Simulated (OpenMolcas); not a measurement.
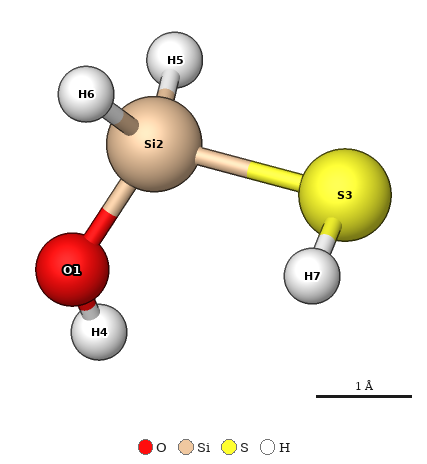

**Figure 1.** The input geometry (ball-and-stick view, seen at a tilt; atoms are numbered from 1 in the order of the input). Bond lengths as drawn: H–O 0.95 Å, H–S 1.33 Å, H–Si 1.45 Å, O–Si 1.62 Å and S–Si 2.16 Å.

# SiH₄SO: energy and gradient calculation (part 1 of 3)

System: SiH₄SO, SMILES O[SiH2]S.
Method: HF/6-31+G*, RHF, PCM solvent ethanol (OpenMolcas 26.06).

The geometry comes from this level: GFN2-xTB.

## What the program printed
```
--- Start Module: gateway ---

                                              &GATEWAY

                       available to each process: 1.9 GB of memory, 1 thread

 Basis Set     1 Label: O.6-31PGS....
 Basis set is read from library:.
 basistype.tbl is not found

 Basis Set     2 Label: SI.6-31PGS....
 Basis set is read from library:.
 basistype.tbl is not found

 Basis Set     3 Label: S.6-31PGS....
 Basis set is read from library:.
 basistype.tbl is not found

 Basis Set     4 Label: H.6-31PGS....
 Basis set is read from library:.
 basistype.tbl is not found

++    Symmetry information:
      ---------------------

                    Character Table for C1

                             E
                    a        1  x, y, xy, Rz, z, xz, Ry, yz, Rx, I
--

++    Basis set information:
      ----------------------

      Basis set label: O.6-31PGS.........

      Electronic valence basis set:
      ------------------
      Associated Effective Charge   8.000000 au
      Associated Actual Charge      8.000000 au
      Nuclear Model: Point charge

      Shell  nPrim  nBasis  Cartesian Spherical Contaminant
         s      11       4        X
         p       5       3        X
         d       1       1                 X

      Basis set label: SI.6-31PGS.........

      Electronic valence basis set:
      ------------------
      Associated Effective Charge  14.000000 au
      Associated Actual Charge     14.000000 au
      Nuclear Model: Point charge

      Shell  nPrim  nBasis  Cartesian Spherical Contaminant
         s      17       5        X
         p      11       4        X
         d       1       1                 X

      Basis set label: S.6-31PGS.........

      Electronic valence basis set:
      ------------------
      Associated Effective Charge  16.000000 au
      Associated Actual Charge     16.000000 au
      Nuclear Model: Point charge

      Shell  nPrim  nBasis  Cartesian Spherical Contaminant
         s      17       5        X
         p      11       4        X
         d       1       1                 X

      Basis set label: H.6-31PGS.........

      Electronic valence basis set:
      ------------------
      Associated Effective Charge   1.000000 au
      Associated Actual Charge      1.000000 au
      Nuclear Model: Point charge

      Shell  nPrim  nBasis  Cartesian Spherical Contaminant
         s       4       2        X
--

++    Molecular structure info:
      -------------------------

                    ************************************************
                    **** Cartesian Coordinates / bohr, angstrom ****
                    ************************************************

     Center  Label                x              y              z                     x              y              z
        1      O1              -2.596994      -0.683212       0.351262             -1.374270      -0.361540       0.185880
        2      SI2             -0.102858       1.086857       0.359048             -0.054430       0.575140       0.190000
        3      S3               3.018724      -0.816078      -1.445546              1.597440      -0.431850      -0.764950
        4      H4              -3.284287      -1.440160      -1.134308             -1.737970      -0.762100      -0.600250
        5      H5              -0.370254       3.369533      -1.136670             -0.195930       1.783080      -0.601500
        6      H6               0.398600       1.363645       3.034579              0.210930       0.721610       1.605830
        7      H7               2.937088      -2.880585      -0.028346              1.554240      -1.524340      -0.015000

                    ***************************************
                    *    InterNuclear Distances / bohr    *
                    ***************************************

               1 O1            2 SI2           3 S3            4 H4            5 H5            6 H6
    1 O1       0.000000
    2 SI2      3.058418        0.000000
    3 S3       5.897666        4.077008        0.000000
    4 H4       1.803403        4.328674        6.341475        0.000000
    5 H5       4.857680        2.742131        5.394434        5.623588        0.000000
    6 H6       4.512582        2.736154        5.629189        6.229334        4.691912        0.000000
    7 H7       5.966457        5.013177        2.505456        6.481010        7.157574        5.817123

               7 H7
    7 H7       0.000000

                    *******************************************
                    *    InterNuclear Distances / angstrom    *
                    *******************************************

               1 O1            2 SI2           3 S3            4 H4            5 H5            6 H6
    1 O1       0.000000
    2 SI2      1.618445        0.000000
    3 S3       3.120910        2.157460        0.000000
    4 H4       0.954320        2.290636        3.355764        0.000000
    5 H5       2.570573        1.451073        2.854611        2.975875        0.000000
    6 H6       2.387955        1.447910        2.978838        3.296422        2.482853        0.000000
    7 H7       3.157313        2.652859        1.325830        3.429603        3.787625        3.078289

               7 H7
    7 H7       0.000000

                    **************************************
                    *    Valence Bond Angles / degree    *
                    **************************************
                          Atom centers                 Phi
                      5 H5       2 SI2      6 H6       117.84
--

            Nuclear Potential Energy            154.44654054 au

--- Stop Module: gateway /rc=_RC_ALL_IS_WELL_ ---

--- Start Module: seward ---

                                              &SEWARD

                       available to each process: 1.9 GB of memory, 1 thread

               SEWARD will generate:
                  Multipole Moment integrals up to order  2
                  Kinetic Energy integrals
                  Nuclear Attraction integrals (point charge)
                  One-Electron Hamiltonian integrals
                  Velocity integrals
                  Reaction Field integrals (PCM)
                  Orbital angular momentum around (  0.6474  -0.0775  -0.3728 )
                  Velocity quadrupole around (  0.6474  -0.0775  -0.3728 )
                  Two-Electron Repulsion integrals

                   Integrals are discarded if absolute value <: 1.00E-14
                   Integral cutoff threshold is set to       <: 1.00E-16

            Nuclear Potential Energy            154.44654054 au

      Basis set specifications :
      Symmetry species         a
      Basis functions           70

--- Stop Module: seward /rc=_RC_ALL_IS_WELL_ ---
--- Module seward spent 1 second ---

--- Start Module: scf ---

                                                &SCF

                       available to each process: 1.9 GB of memory, 1 thread

++    Input section:
      --------------

      Header of the integral files:

      Cartesian coordinates in angstrom:
      -----------------------------------------------------
      No.  Label        X            Y            Z
      -----------------------------------------------------
       1   O1        -1.37427000  -0.36154000   0.18588000
       2   SI2       -0.05443000   0.57514000   0.19000000
       3   S3         1.59744000  -0.43185000  -0.76495000
       4   H4        -1.73797000  -0.76210000  -0.60025000
       5   H5        -0.19593000   1.78308000  -0.60150000
       6   H6         0.21093000   0.72161000   1.60583000
       7   H7         1.55424000  -1.52434000  -0.01500000
      -----------------------------------------------------
      Nuclear repulsion energy =  154.44654054
--

++    Orbital specifications:
      -----------------------

      Symmetry species               1
                                     a
      Frozen orbitals                0
      Aufbau                        21
      Start temperature = 0.500
      End temperature   = 0.010
      Temperature Factor= 0.460
      Deleted orbitals               0
      Total number of orbitals      70
      Number of basis functions     70
--

      Molecular charge                           0.000

      Polarizable Continuum Model (PCM) activated
      Solvent: ethanol
      Version: Dielectric
      Average area for surface element on the cavity boundary: 0.4000 angstrom^2
      Minimum radius for added spheres: 0.2000 angstrom
      Calculation type: equilibrium

++    Optimization specifications:
      ----------------------------

      SCF Algorithm: Conventional
      Minimized density differences are used
      Number of density matrices in core                 5
      Maximum number of NDDO SCF iterations             58
      Maximum number of HF SCF iterations               58
      Threshold for SCF energy change             1.00E-09
      Threshold for density matrix                1.00E-04
      Threshold for Fock matrix                   1.50E-04
      Threshold for linear dependence             1.00E-09
      Threshold at which DIIS is turned on        1.50E-01
      Maximum depth in the DIIS procedure                5
      Maximum depth in the BFGS Hessian update          30
      Threshold at which QNR/C2DIIS is turned on  7.50E-02
      Threshold for Norm(delta) (QNR/C2DIIS)      1.00E-03
      All orbitals punched on: SCFORB
--

      Starting vectors from core diagonalization

++ Convergence information
                                   SCF        iterations: Energy and convergence statistics

Iter     Tot. SCF        One-elec.       Two-elec.     Energy      Max Dij or  Max Fij      DNorm      TNorm      AccCon     Time
         Energy          Energy          Energy        Change      Delta Norm                                                in Sec.
   1  -745.711994175 -1077.646329426   345.367226514   0.00E+00    2.57E-01*   1.67E+00*    3.13E+01   9.82E+01   None         0.
   2  -745.958499035  -947.621680882   215.096073109  -2.47E-01*   1.67E-01*   3.20E-01*    3.62E+02   7.58E+01   EDIIS        0.
   3  -761.697907816 -1037.095300487   288.830283934  -1.57E+01*   4.47E-01*   3.90E-01*    1.00E+01   8.91E+01   EDIIS        0.
   4  -761.492086438 -1019.918953243   271.859758068   2.06E-01*   6.42E-02*   1.78E-01*    1.08E+01   8.66E+01   EDIIS        0.
   5  -763.770673243 -1034.176163514   283.838381534  -2.28E+00*   7.92E-02*   6.62E-02*    4.47E+00   8.84E+01   EDIIS        0.
   6  -763.813132091 -1030.156557230   279.776316403  -4.25E-02*   5.85E-02*   5.65E-02*    9.16E-01   8.78E+01   EDIIS        0.
   7  -763.825579797 -1031.918080094   281.525391560  -1.24E-02*   1.39E-02*   3.82E-02*    4.10E-01   8.81E+01   EDIIS        0.
   8  -763.832984203 -1031.016822099   280.616729160  -7.40E-03*   1.56E-02*   1.39E-02*    1.26E-01   8.80E+01   EDIIS        0.

       Fermi aufbau procedure completed!
      nOcc=   21

   9  -763.833642126 -1031.358448502   280.957697639  -6.58E-04*   2.63E-03*   6.30E-03*    2.59E-02   8.80E+01   c2DIIS       0.
  10  -763.834114047 -1031.211204812   280.809982028  -4.72E-04*   2.13E-03*   4.13E-04*    2.84E-03   8.80E+01   QNRc2DIIS    0.
  11  -763.834124262 -1031.206902178   280.805669179  -1.02E-05*   1.85E-03*   1.92E-04*    5.77E-04   8.80E+01   QNRc2DIIS    0.
  12  -763.834127071 -1031.203006999   280.801771192  -2.81E-06*   1.21E-04    1.65E-05     3.30E-04   8.80E+01   QNRc2DIIS    0.
  13  -763.834127082 -1031.203613743   280.802377924  -1.08E-08*   2.54E-05    1.90E-05     1.02E-04   8.80E+01   QNRc2DIIS    0.
  14  -763.834127085 -1031.203287711   280.802051890  -2.75E-09*   9.64E-06    1.09E-06     3.98E-05   8.80E+01   QNRc2DIIS    0.
  15  -763.834127085 -1031.203289034   280.802053212  -9.35E-11    1.18E-06    1.92E-07     2.00E-04   8.80E+01   QNRc2DIIS    0.

       Convergence after  15 Iterations
--

 *****************************************************************************************************************************
 *                                             SCF/KS-DFT Program, Final results                                             *
 *                                                       Final Results                                                       *
 *****************************************************************************************************************************

::    Total SCF energy                               -763.8341270846
      One-electron energy                           -1031.2032890336
      Two-electron energy                             280.8020532120
      Nuclear repulsion energy                        -13.4328912631
      Kinetic energy (interpolated)                   763.8975747075
      Virial theorem                                    0.9999169422
      Total spin, S(S+1)                                0.0000000000
      Total spin, S                                     0.0000000000
      Max non-diagonal density matrix element           0.0000007038
      Max non-diagonal Fock matrix element              0.0000000490

      All orbitals with orbital energies smaller than  E(LUMO)+0.5 are printed

++    Molecular orbitals:
      -------------------

      Title: SCF orbitals

      Molecular orbitals for symmetry species 1: a

          Orbital            1         2         3         4         5         6         7         8         9        10
          Energy          -91.8974  -68.7225  -20.5398   -8.9185   -6.6009   -6.5990   -6.5975   -6.0872   -4.1932   -4.1920
          Occ. No.          2.0000    2.0000    2.0000    2.0000    2.0000    2.0000    2.0000    2.0000    2.0000    2.0000

        1 O1     1s        -0.0000   -0.0000    0.9958    0.0000    0.0000    0.0000    0.0000   -0.0004    0.0013    0.0006
        2 O1     1s        -0.0000   -0.0005    0.0232    0.0001    0.0001   -0.0000    0.0001    0.0008   -0.0024   -0.0011
        3 O1     1s         0.0002    0.0018   -0.0115   -0.0004   -0.0002   -0.0003   -0.0002   -0.0009    0.0019    0.0008
        4 O1     1s         0.0006   -0.0034    0.0101   -0.0016   -0.0003    0.0006    0.0004    0.0044   -0.0033   -0.0022
        5 O1     2px        0.0000   -0.0000    0.0004   -0.0000    0.0000   -0.0001    0.0001    0.0008   -0.0023   -0.0015
        6 O1     2px        0.0001    0.0012   -0.0015   -0.0002   -0.0002    0.0000   -0.0004   -0.0005    0.0010    0.0004
        7 O1     2px        0.0004   -0.0014    0.0027   -0.0009    0.0004   -0.0000    0.0005    0.0017   -0.0010   -0.0011
        8 O1     2py        0.0000   -0.0000    0.0001   -0.0000   -0.0000    0.0000   -0.0000    0.0005   -0.0019   -0.0004
        9 O1     2py        0.0000    0.0009   -0.0009   -0.0000   -0.0001   -0.0003    0.0000   -0.0004    0.0010   -0.0006
       10 O1     2py        0.0002   -0.0009    0.0020   -0.0006    0.0003    0.0003    0.0004    0.0011   -0.0013    0.0002
       11 O1     2pz       -0.0000   -0.0000   -0.0010    0.0000   -0.0000    0.0001   -0.0000   -0.0000   -0.0000    0.0003
       12 O1     2pz       -0.0000    0.0000    0.0007    0.0000    0.0002   -0.0003    0.0001    0.0001   -0.0000   -0.0008
       13 O1     2pz        0.0001    0.0001    0.0002   -0.0003    0.0009   -0.0002    0.0000   -0.0001   -0.0006    0.0003
       14 O1     3d2-       0.0000    0.0004   -0.0004   -0.0000   -0.0001   -0.0001   -0.0000    0.0003   -0.0011   -0.0006
       15 O1     3d1-      -0.0000   -0.0000   -0.0001    0.0000    0.0000    0.0001   -0.0000   -0.0000    0.0000    0.0001
       16 O1     3d0       -0.0000   -0.0002    0.0002    0.0000    0.0000    0.0000    0.0000   -0.0002    0.0008    0.0005
       17 O1     3d1+       0.0000    0.0000   -0.0000   -0.0000    0.0000   -0.0001    0.0000   -0.0000    0.0001    0.0001
       18 O1     3d2+       0.0000    0.0001   -0.0001   -0.0000   -0.0001    0.0000   -0.0001    0.0001   -0.0003   -0.0002
       19 SI2    1s         0.0000    0.9971    0.0000   -0.0000   -0.0000   -0.0001    0.0000   -0.2697   -0.0003   -0.0019
       20 SI2    1s         0.0000    0.0108    0.0001   -0.0000    0.0002    0.0004    0.0000    1.0300    0.0012    0.0074
       21 SI2    1s         0.0001   -0.0050    0.0015   -0.0003    0.0001    0.0001    0.0002    0.0171   -0.0006   -0.0021
       22 SI2    1s        -0.0026    0.0068   -0.0053    0.0063    0.0001    0.0026   -0.0006   -0.0134    0.0017    0.0033
       23 SI2    1s         0.0039   -0.0004   -0.0017   -0.0101   -0.0010   -0.0007    0.0003    0.0009   -0.0035    0.0060
       24 SI2    2px       -0.0000   -0.0001    0.0001    0.0000    0.0001    0.0001    0.0000   -0.0004    0.9482   -0.1195
       25 SI2    2px       -0.0000    0.0009   -0.0015    0.0002   -0.0005   -0.0005   -0.0002   -0.0003    0.0252   -0.0034
       26 SI2    2px       -0.0002   -0.0011    0.0026    0.0006    0.0008    0.0016    0.0014    0.0011   -0.0112    0.0012
       27 SI2    2px        0.0012    0.0003    0.0003   -0.0031   -0.0007   -0.0000   -0.0011   -0.0005    0.0023    0.0013
       28 SI2    2py        0.0000   -0.0001    0.0001    0.0000    0.0000   -0.0001    0.0000   -0.0057    0.2141    0.9039
       29 SI2    2py        0.0001    0.0008   -0.0011   -0.0003   -0.0000    0.0003   -0.0002   -0.0013    0.0056    0.0225
       30 SI2    2py        0.0006   -0.0010    0.0014   -0.0017    0.0012   -0.0013    0.0005    0.0019   -0.0024   -0.0095
       31 SI2    2py       -0.0009    0.0000    0.0007    0.0024   -0.0011    0.0004   -0.0007   -0.0000    0.0013    0.0022
       32 SI2    2pz        0.0000   -0.0000    0.0000   -0.0000   -0.0001   -0.0001    0.0000   -0.0037   -0.2033    0.3945
       33 SI2    2pz        0.0000    0.0001   -0.0001   -0.0001    0.0002    0.0003   -0.0001   -0.0006   -0.0054    0.0100
       34 SI2    2pz        0.0003   -0.0002   -0.0004   -0.0005   -0.0021   -0.0002    0.0011    0.0006    0.0025   -0.0042
       35 SI2    2pz       -0.0008   -0.0001    0.0002    0.0020    0.0010   -0.0002   -0.0010    0.0001   -0.0001    0.0004
       36 SI2    3d2-      -0.0001   -0.0005    0.0005    0.0001    0.0003    0.0006    0.0001    0.0002   -0.0019    0.0001
       37 SI2    3d1-       0.0000    0.0000    0.0001   -0.0000   -0.0002   -0.0003    0.0000    0.0001    0.0001   -0.0011
       38 SI2    3d0        0.0000    0.0003   -0.0004   -0.0000   -0.0000    0.0002    0.0000   -0.0003    0.0006    0.0007
       39 SI2    3d1+      -0.0000    0.0000    0.0001    0.0000    0.0002    0.0005    0.0000   -0.0002   -0.0008    0.0003
       40 SI2    3d2+       0.0000   -0.0002    0.0002   -0.0000   -0.0002   -0.0002   -0.0000    0.0002   -0.0001    0.0003
       41 S3     1s         0.9966   -0.0000    0.0000   -0.2818   -0.0010    0.0010    0.0001    0.0000    0.0001   -0.0001
       42 S3     1s         0.0122   -0.0000    0.0000    1.0307    0.0039   -0.0036   -0.0002   -0.0001   -0.0002    0.0002
       43 S3     1s        -0.0049   -0.0001    0.0002    0.0241   -0.0009    0.0018    0.0001    0.0003    0.0007   -0.0008
       44 S3     1s         0.0057   -0.0000   -0.0004   -0.0157    0.0004   -0.0023   -0.0001    0.0003   -0.0010    0.0015
       45 S3     1s        -0.0052   -0.0008    0.0003    0.0138    0.0014   -0.0006   -0.0002    0.0019    0.0047   -0.0066
       46 S3     2px       -0.0000    0.0000   -0.0000   -0.0016   -0.1476   -0.7708    0.6088    0.0003    0.0003   -0.0003
```

Timing: the OpenMolcas run behind this (7 atoms in its input) needed 8.4 s of wall time on one thread of Arm Neoverse V2. Command: `pymolcas calc.input > calc.log`. The host was shared with other jobs, which can slow a run.
